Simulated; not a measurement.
# States layer by layer in Sc/Pd(100)

The density of states of Sc/Pd(100), projected onto the atoms of each layer (PBE, 6 × 6 k-points in the plane). Symbols along the top name the layers, the dashed line is the Fermi level. The brightest or darkest 1 % of values share one colour.

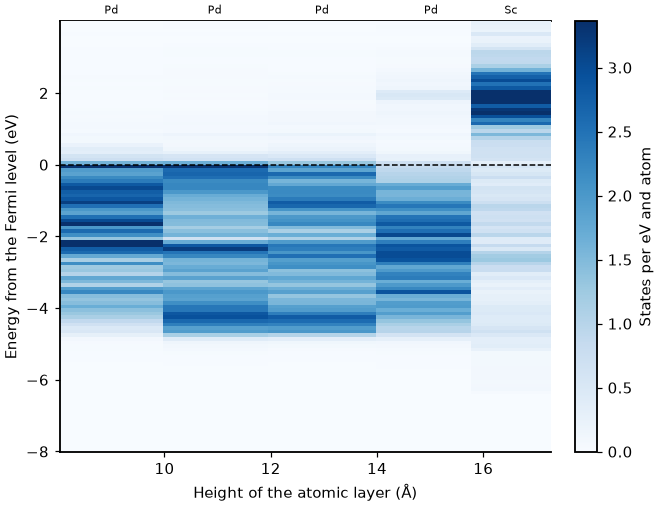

Within 1 eV of the Fermi level the Pd layer at 9.0 Å has the most states, 1.50 per eV and atom, and the Sc layer at 16.5 Å (one atom a cell, where full layers have four) the fewest, 0.67. There is one Sc atom to 30.3 Å² of surface. Sc sits on the upper face alone, in hollows; whether it would rather sit elsewhere isn't told here. The lower face is bare.

Values given without a source come from calculations.

Measured cost: 6.9 min on 4 threads of Arm Neoverse V1, shared host (relaxation of atoms and DOS, PBE, ScPd16, 17 atoms, k-mesh 6×6×1, cutoff 420 eV).
